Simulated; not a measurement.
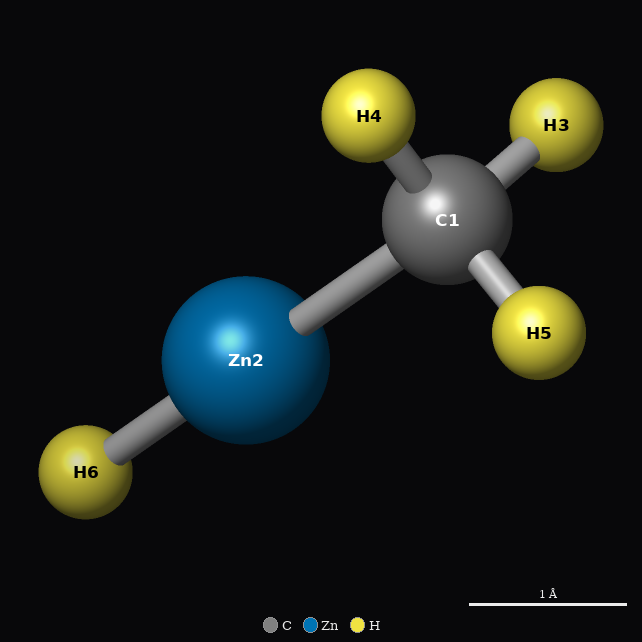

Numbered structure. The geometry was computed by an optimisation with PBE0-D4/def2-TZVP.

Give the bond lengths.

| bond | length (Å) |
| --- | --- |
| C1–Zn2 | 1.942 |
| C1–H3 | 1.093 |
| C1–H4 | 1.093 |
| C1–H5 | 1.093 |
| Zn2–H6 | 1.544 |

The PBE0-D4/def2-TZVP relaxation behind this (6 atoms in its input) needed 3.7 s (wall time) on 4 threads of Arm Neoverse V2. The host was shared with other jobs. The program was a development build.
